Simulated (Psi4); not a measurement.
# SiCNCl2 (SMILES N#C[Si](Cl)Cl): UPBE0/def2-SVP

Aim: the vertical doublet–quartet gap of SiCNCl2 at UPBE0/def2-SVP, from 2 runs. 

The calculation is run with Psi4 1.11.

3 further runs of the same task are left out: 3 that didn't finish. Runs told in other sessions of the task aren't counted.

## (1) The structure to begin with

The species is SiCNCl2 (5 atoms), meant as a doublet with charge 0. SMILES: `N#C[Si](Cl)Cl`. The coordinates come from a PBE0-D4/def2-TZVP relaxation.

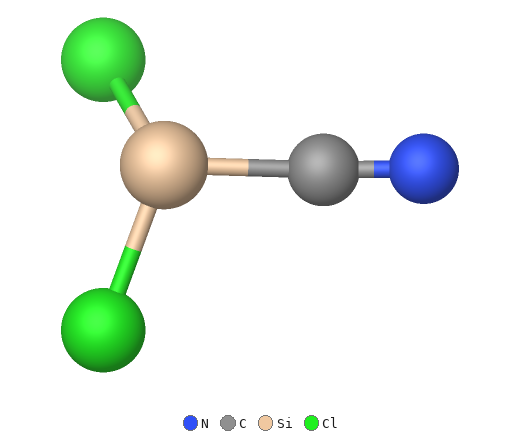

Viewed from a chosen angle; nitrogen blue, carbon grey, silicon light orange, chlorine green.

## (2) Energy and forces at UPBE0/def2-SVP

Input file calc.inp:

```
memory 2200 MB

molecule {
  0 2
  N      1.201600    -1.321300     1.493500
  C      0.679800    -0.711000     0.665600
  Si    -0.019800     0.182100    -0.779800
  Cl    -1.952900    -0.397300    -0.997900
  Cl     0.141100     2.173800    -0.422800
  symmetry c1
}

set globals {
  reference uks
  puream true
  e_convergence 1e-09
  d_convergence 1e-08
  scf_type pk
  dft_radial_points 99
  dft_spherical_points 590
  maxiter 100
}

E, wfn = gradient('pbe0/def2-SVP', return_wfn=True)
oeprop(wfn, 'QUADRUPOLE', 'LOWDIN_CHARGES', 'MAYER_INDICES')
```

Run with:

```bash
$ psi4 -n 1 calc.inp calc.out
```

calc.out:

```text
[...]
  Running in c1 symmetry.
[...]
  Nuclear repulsion =  295.386725315522369
[...]
  Multiplicity = 2
[...]
  Nalpha       = 31
  Nbeta        = 30
[...]
    Number of basis functions: 82
[...]
   @UKS iter   1: -1301.62667961491479   -1.91823e-01   6.46560e-03 DIIS/ADIIS
[...]
   @UKS iter  16: -1301.80515219303470   -1.59162e-12   7.01643e-09 DIIS
[...]
   @S^2 Observed:                7.523885364E-01
[...]
    Orbital Energies [Eh]
    ---------------------
    Alpha Occupied:
       1A   -101.716494     2A   -101.716431     3A    -66.361270
       4A    -14.424749     5A    -10.282238     6A     -9.569419
       7A     -9.569391     8A     -7.308706     9A     -7.308702
      10A     -7.302330    11A     -7.302324    12A     -7.301588
      13A     -7.301585    14A     -5.447813    15A     -3.786571
      16A     -3.784922    17A     -3.783474    18A     -0.948712
      19A     -0.905136    20A     -0.879853    21A     -0.630942
      22A     -0.502512    23A     -0.465364    24A     -0.424955
      25A     -0.405837    26A     -0.395712    27A     -0.392668
      28A     -0.375876    29A     -0.375790    30A     -0.365044
      31A     -0.272032
[...]
  @UKS Final Energy: -1301.80515219303470
   => Energetics <=
    Nuclear Repulsion Energy =            295.3867253155223693
    One-Electron Energy =               -2383.8390735990606117
    Two-Electron Energy =                 854.0350102711653335
    DFT Exchange-Correlation Energy =     -67.3878141806617919
    Empirical Dispersion Energy =           0.0000000000000000
    VV10 Nonlocal Energy =                  0.0000000000000000
    Total Energy =                      -1301.8051521930347008
  UHF NO Occupations:
  HONO-2 :   29  A 1.9998345
  HONO-1 :   30  A 1.9991709
[...]
  -Total Gradient:
     Atom            X                  Y                   Z
    ------   -----------------  -----------------  -----------------
       1       -0.008854054953     0.010452068693    -0.014489212435
       2        0.007101264327    -0.008266695768     0.011108137898
       3       -0.005086392389     0.003243615563     0.003985143046
       4        0.007390646214     0.002166331039     0.000789516961
       5       -0.000558870437    -0.007589400446    -0.001392773940
[...]
 Multipole Moments:
 ------------------------------------------------------------------------------------
     Multipole            Electronic (a.u.)      Nuclear  (a.u.)        Total (a.u.)
 ------------------------------------------------------------------------------------
 L = 1.  Multiply by 2.5417464519 to convert [e a0] to [Debye]
 Dipole X            :         -1.3545181            1.0854580           -0.2690601
 Dipole Y            :          1.4364497           -1.0308961            0.4055536
 Dipole Z            :         -1.4896582            0.6563652           -0.8332931
 Magnitude           :                                                    0.9650100
 L = 2.  Multiply by 1.3450342976 to convert [e a0^2] to [Debye ang]
 Quadrupole XX       :       -295.6230136          258.5447193          -37.0782943
 Quadrupole XY       :        -34.6074562           36.4113126            1.8038564
[...]
```

Run time: 14 s. Hardware: 1 thread of AMD EPYC 9R45 (Zen 5), shared host; peak memory 0.77 GiB.

## (3) The quartet, same level

Input file job.inp:

```
memory 2200 mb

molecule molecule1 {
  0 4
  N      1.201600    -1.321300     1.493500
  C      0.679800    -0.711000     0.665600
  Si    -0.019800     0.182100    -0.779800
  Cl    -1.952900    -0.397300    -0.997900
  Cl     0.141100     2.173800    -0.422800
  units angstrom
  symmetry c1
  no_reorient
  no_com
}

set {
  basis def2-SVP
  reference uks
  puream true
  e_convergence 1e-09
  d_convergence 1e-08
  scf_type pk
  dft_radial_points 99
  dft_spherical_points 590
  maxiter 100
}

E, wfn = gradient('pbe0', return_wfn=True)
oeprop(wfn, 'WIBERG_LOWDIN_INDICES', 'MULLIKEN_CHARGES', 'MAYER_INDICES', title='PBE0')
```

Run with:

```bash
$ psi4 -n 1 job.inp job.out
```

job.out:

```text
[...]
  Running in c1 symmetry.
[...]
  Nuclear repulsion =  295.386725315522369
[...]
  Multiplicity = 4
[...]
  Nalpha       = 32
  Nbeta        = 29
[...]
    Number of basis functions: 82
[...]
   @UKS iter   1: -1301.03246185411285    4.02395e-01   1.00140e-02 DIIS/ADIIS
[...]
   @UKS iter  16: -1301.58944855794562   -3.86535e-12   8.26476e-09 DIIS
[...]
   @S^2 Observed:                3.756520708E+00
[...]
    Orbital Energies [Eh]
    ---------------------
    Alpha Occupied:
       1A   -101.704983     2A   -101.704920     3A    -66.346115
       4A    -14.451369     5A    -10.320004     6A     -9.558112
       7A     -9.558084     8A     -7.297262     9A     -7.297258
      10A     -7.291133    11A     -7.291123    12A     -7.290598
      13A     -7.290592    14A     -5.431139    15A     -3.770462
      16A     -3.768121    17A     -3.766879    18A     -1.027064
      19A     -0.895746    20A     -0.870350    21A     -0.637108
      22A     -0.504041    23A     -0.499921    24A     -0.449081
      25A     -0.443979    26A     -0.436668    27A     -0.401414
      28A     -0.377837    29A     -0.372788    30A     -0.359737
      31A     -0.265361    32A     -0.170182
[...]
  @UKS Final Energy: -1301.58944855794562
   => Energetics <=
    Nuclear Repulsion Energy =            295.3867253155223693
    One-Electron Energy =               -2383.7844002901965723
    Two-Electron Energy =                 854.2310053388086999
    DFT Exchange-Correlation Energy =     -67.4227789220800133
    Empirical Dispersion Energy =           0.0000000000000000
    VV10 Nonlocal Energy =                  0.0000000000000000
    Total Energy =                      -1301.5894485579456159
  UHF NO Occupations:
  HONO-2 :   30  A 1.0000000
  HONO-1 :   31  A 1.0000000
[...]
 Multipole Moments:
 ------------------------------------------------------------------------------------
     Multipole            Electronic (a.u.)      Nuclear  (a.u.)        Total (a.u.)
 ------------------------------------------------------------------------------------
 L = 1.  Multiply by 2.5417464519 to convert [e a0] to [Debye]
 Dipole X            :         35.0541934          -35.1258513           -0.0716579
 Dipole Y            :        -36.1873829           36.3485041            0.1611212
 Dipole Z            :         38.5088178          -38.9680424           -0.4592246
 Magnitude           :                                                    0.4919168
[...]
  -Total Gradient:
     Atom            X                  Y                   Z
    ------   -----------------  -----------------  -----------------
       1       -0.129177835608     0.151836426348    -0.208293318595
       2        0.131209166457    -0.156558515389     0.221984795343
       3       -0.023593963206     0.023133388995    -0.017533048218
       4        0.017424718554    -0.001046811060     0.003747055507
       5        0.004130874323    -0.017358905727     0.000095496846
[...]
  Mulliken Charges: (a.u.)
   Center  Symbol    Alpha    Beta     Spin     Total
       1     N     4.00279  2.99950  1.00329 -0.00229
       2     C     3.50034  2.66166  0.83868 -0.16201
       3    SI     7.18697  6.29241  0.89456  0.52062
       4    CL     8.65495  8.52321  0.13174 -0.17816
       5    CL     8.65495  8.52322  0.13173 -0.17816
   Total alpha = 32.00000, Total beta = 29.00000, Total charge =  0.00000
  Mayer Bond Indices:
  Total Bond Index:
[...]
```

It took 14 s on 1 thread of AMD EPYC 9R45 (Zen 5), shared host; peak memory 0.77 GiB.

## (4) Results

At UPBE0/def2-SVP:

```
                                        quantity           value
                           doublet: total energy  -1301.80515 Eh
                          doublet: dipole moment          2.45 D
     doublet: HOMO energy (highest over α and β)        -7.40 eV
      doublet: LUMO energy (lowest over α and β)        -3.80 eV
                                   doublet: ⟨S²⟩           0.752
               doublet: largest force on an atom      1.025 eV/Å
                           quartet: total energy  -1301.58945 Eh
                          quartet: dipole moment          1.25 D
     quartet: HOMO energy (highest over α and β)        -4.63 eV
                                   quartet: ⟨S²⟩           3.757
               quartet: largest force on an atom     15.512 eV/Å
vertical energy of the quartet above the doublet        5.870 eV
```

**Reading.** At this shape the quartet lies 5.87 eV (135 kcal/mol) above the doublet. The largest force (doublet) is 1.03 eV/Å: the shape isn't a stationary point for this species at this level. With no_com the log's rotational constants are taken about the origin, not the centre of mass, so they aren't the molecule's. Mulliken charges (quartet) run from -0.18 on Cl4 to +0.52 on Si3; they depend strongly on the basis.
